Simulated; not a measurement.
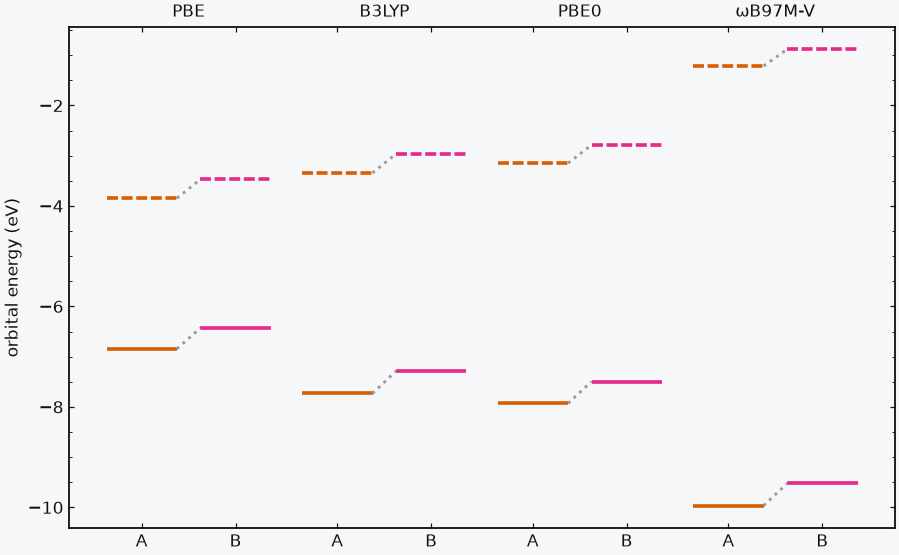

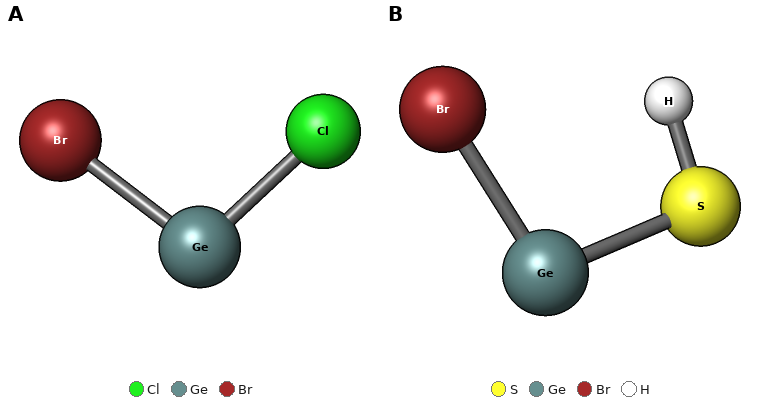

One change: A, GeBrCl (SMILES [Cl][Ge][Br]), becomes B, GeHSBr (SMILES [SH][Ge][Br]). Cl on Ge is replaced by SH. HOMO (solid) and LUMO (dashed) computed in def2-TZVPP at PBE0-D4/def2-TZVP geometries, both minima by their frequencies, gas phase.

Question: What does the change do to HOMO and LUMO?

Answer: PBE: the HOMO rises by 0.41 eV, the LUMO rises by 0.37 eV, and the separation goes from 3.00 to 2.96 eV. B3LYP: the HOMO rises by 0.44 eV, the LUMO rises by 0.38 eV, and the separation goes from 4.39 to 4.32 eV. PBE0: the HOMO rises by 0.43 eV, the LUMO rises by 0.36 eV, and the separation goes from 4.78 to 4.71 eV. ωB97M-V: the HOMO rises by 0.44 eV, the LUMO rises by 0.33 eV, and the separation goes from 8.75 to 8.64 eV.

Question: Do the functionals agree on the effect?

Answer: They agree on the direction for both levels; the HOMO shift lies between 0.41 and 0.44 eV and the LUMO shift between 0.33 and 0.38 eV, while the separations themselves differ by up to 5.8 eV between functionals.
